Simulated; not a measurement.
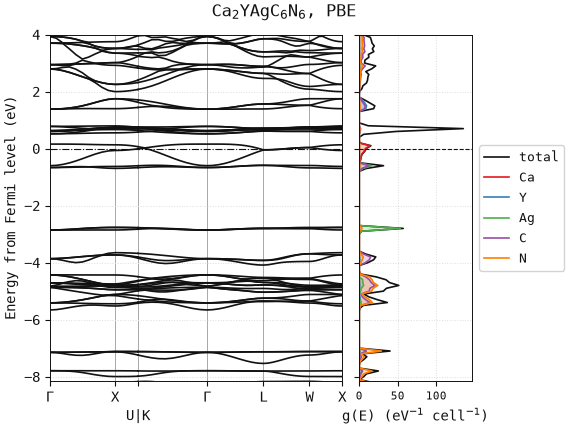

Band structure and density of states. Energies are counted from the Fermi level. The partial curves are projected on Löwdin-orthogonalised atomic shells; they sum to less than the total at higher energies, where shells without a projector contribute.

System: Ca₂YAgC₆N₆, space group Fm-3m, 16 atoms in the cell.

```cif
data_structure
_symmetry_space_group_name_H-M 'P 1'
_symmetry_Int_Tables_number 1
_cell_length_a 8.4365
_cell_length_b 8.4365
_cell_length_c 8.4365
_cell_angle_alpha 60.000
_cell_angle_beta 60.000
_cell_angle_gamma 60.000
_cell_volume 424.59
loop_
_atom_site_label
_atom_site_type_symbol
_atom_site_fract_x
_atom_site_fract_y
_atom_site_fract_z
_atom_site_occupancy
Ca1 Ca 0.25000 0.25000 0.25000 1
Ca2 Ca 0.75000 0.75000 0.75000 1
Y1 Y 0.50000 0.50000 0.50000 1
Ag1 Ag 0.00000 0.00000 0.00000 1
C1 C 0.79461 0.20539 0.20539 1
C2 C 0.20539 0.79461 0.20539 1
C3 C 0.20539 0.20539 0.79461 1
C4 C 0.20539 0.79461 0.79461 1
C5 C 0.79461 0.20539 0.79461 1
C6 C 0.79461 0.79461 0.20539 1
N1 N 0.69586 0.30414 0.30414 1
N2 N 0.30414 0.69586 0.30414 1
N3 N 0.30414 0.30414 0.69586 1
N4 N 0.30414 0.69586 0.69586 1
N5 N 0.69586 0.30414 0.69586 1
N6 N 0.69586 0.69586 0.30414 1
```

Method: DFT PBE, scalar-relativistic, plane waves, PAW, no spin polarisation, 6×6×6 k mesh, 420 eV cutoff.

Is there a gap at the Fermi level?

A metal: bands cross the Fermi level along this path.

What is the density of states at the Fermi level?

The density of states at the Fermi level isn't well fixed here: it changes fast, and within 0.3 eV it runs from 2.4e-15 to 15 per eV and cell.

Are there flat bands near the Fermi level?

14 bands within 1.5 eV of the Fermi level are narrower than 0.3 eV along the path; they lie between −0.7 and 1.5 eV and signal localised states.

By band count a gap could open at this filling. What closes it?

The last band that the electron count would fill rises to 0.04 eV above the Fermi level at W, leaving holes there, and the next band dips to 0.04 eV below it at L, holding electrons: an overlap of 0.08 eV, small enough to call it a semimetal.

The structure is an invented one, so it need not be a known or stable phase.

Run time: the PBE single point behind this (16 atoms in its input) needed 87 s of wall time on one thread of Intel Xeon 6975P-C (Granite Rapids), with a peak memory of 1.6 GiB. Launch command: `dft run input.yaml --threads 1 --pin off --max-ram 2560MiB --backend cpu --events-out ev --progress --plain --runs-dir out`. The host was shared with other jobs. The program was a development build.
